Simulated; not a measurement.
```yaml
atoms:
  - { symbol: B, position_ang: [0.3992, 0.9628, -0.5552] }
  - { symbol: C, position_ang: [1.1789, -0.2223, 0.0841] }
  - { symbol: O, position_ang: [0.2426, -1.1467, 0.6285] }
  - { symbol: Sn, position_ang: [-1.4441, -0.1451, 0.1201] }
  - { symbol: H, position_ang: [0.7745, 1.9441, -1.1156] }
  - { symbol: H, position_ang: [1.8360, -0.7025, -0.6661] }
  - { symbol: H, position_ang: [1.8799, 0.1494, 0.8560] }
  - { symbol: H, position_ang: [-2.4260, -1.1171, -0.8909] }
  - { symbol: H, position_ang: [-2.3523, 0.2311, 1.5219] }
```

Geometry: PBE0-D4/def2-TZVP; core potentials replace the inner electrons of Sn.

Theory: RKS PBE0-D4/def2-TZVPP.

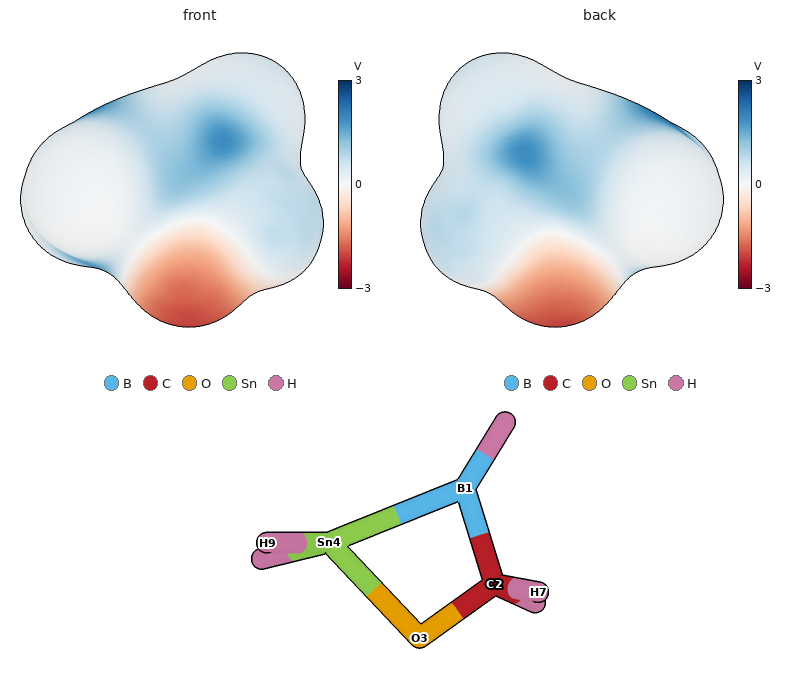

CH5BOSn. The molecular electrostatic potential painted on the density surface at 0.002 e/bohr³, seen from the front and from behind; red is negative and blue positive. The bare structure is drawn below in the same view.

> Where is the surface potential most negative and most positive?

The most negative region (about −2.0 V) lies over O3, the most positive (about +2.0 V) over Sn4. O3 is a likely acceptor of a hydrogen bond.

Time and hardware: the PBE0-D4/def2-TZVPP single point behind this (9 atoms in its input) needed 3.7 s on 2 threads of Arm Neoverse V2. Command: `dft run in.yaml --threads 2 --pin off --events-out ev --progress --plain --max-ram 4352MiB`. The host was shared with other jobs. The program was a development build.
